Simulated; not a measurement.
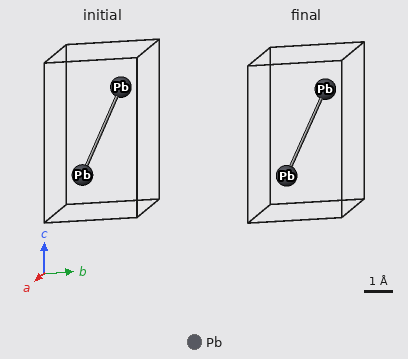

The structure of solid Pb (built on the hcp type) before (left) and after (right) a relaxation, at one scale.

Style: ball-and-stick. Shown: the cell of the calculation, slightly off an axis.

Method: DFT PBE, spin-orbit coupling, plane waves, PAW.

Input
```yaml
crystal:
  lattice:
    - [3.5302443881, 0.0, 0.0]
    - [-1.765122194, 3.0572813217, 0.0]
    - [0.0, 0.0, 5.9262091307]
  atoms:
    - { symbol: Pb, position: [0.3333333333, 0.6666666667, 0.75] }
    - { symbol: Pb, position: [0.6666666667, 0.3333333333, 0.25] }
basis:
  ecutwfc: 600
  ecutrho_ratio: 5
kpoints:
  mp_grid: { grid: [14, 14, 8] }
hamiltonian:
  xc: pbe
scf:
  occupations: { method: gaussian, width: 0.05 }
output:
  forces: true
  stress: true
  eigenvalues: true
  populations: true
magnetization:
  noncollinear: true
  spin_orbit: true
relax:
  f_tol: 0.02
  max_steps: 40
  cell: { stress_tol: 0.2, fix: [volume] }
```

Question: What changed between the two?

Answer: After 2 accepted moves (3 points after the start) the energy has fallen by 1.8 meV per atom. All forces vanish by symmetry, so only the cell relaxes. Pressure: 0.12 GPa at the start and 0.13 GPa at the end. At 1 point the geometry stayed and the basis and grid were re-selected for the new cell (energy shift of less than 0.05 meV per atom at most each time). The atoms keep their places relative to the cell (all moves are under 0.005 Å). The drawn cell changes at constant volume: a = b 3.530 → 3.561 Å (+0.9 %), c 5.926 → 5.826 Å (−1.7 %). Near-neighbour distances that change, for instance: Pb1–Pb2 3.596 → 3.565 Å, Pb1–Pb1 3.530 → 3.561 Å. The space group stays P6_3/mmc (No. 194).

Cost: the PBE fixed-volume relaxation with spin-orbit coupling behind this (2 atoms in its input) took 63 s on 4 threads (processor not recorded). The program was a development build.
